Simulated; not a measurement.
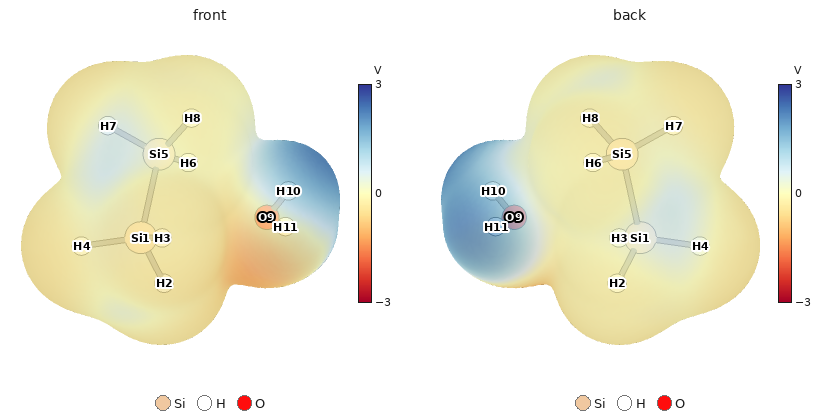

Figure 1: H6Si2···H2O. The molecular electrostatic potential painted on the density surface at 0.001 e/bohr³, seen from the front and from behind; red is negative and blue positive.

Theory: RHF/def2-SVP.

```yaml
atoms:
  - { symbol: Si, position_ang: [-0.1702, 0.3845, -0.2177] }
  - { symbol: H, position_ang: [-0.3501, 0.6393, 1.2309] }
  - { symbol: H, position_ang: [1.2738, 0.3248, -0.5438] }
  - { symbol: H, position_ang: [-0.7544, 1.5376, -0.9543] }
  - { symbol: Si, position_ang: [-1.2716, -1.6117, -0.8696] }
  - { symbol: H, position_ang: [-1.9982, -2.2217, 0.2721] }
  - { symbol: H, position_ang: [-2.2712, -1.3287, -1.9337] }
  - { symbol: H, position_ang: [-0.3124, -2.6047, -1.4142] }
  - { symbol: O, position_ang: [0.9405, -2.1357, 1.3705] }
  - { symbol: H, position_ang: [1.4347, -2.8697, 1.0366] }
  - { symbol: H, position_ang: [0.5121, -2.4488, 2.1536] }
```

**Which sites attract a positive test charge, and which a negative one?**

A positive charge is drawn to the negative regions and a negative charge to the positive ones. The most negative region (about −1.2 V) lies over O9, the most positive (about +2.2 V) over H10 and H11. O9 is a likely acceptor of a hydrogen bond.

Time and hardware: the run behind this (11 atoms in its input) needed 35 s of wall time on one thread of Arm Neoverse V1, with a peak memory of 0.16 GiB. The command was `dft run input.yaml --threads 1 --pin off --max-ram 2048MiB --backend cpu --events-out ev --progress --plain --runs-dir out`. The host was shared with other jobs. The program was a development build.
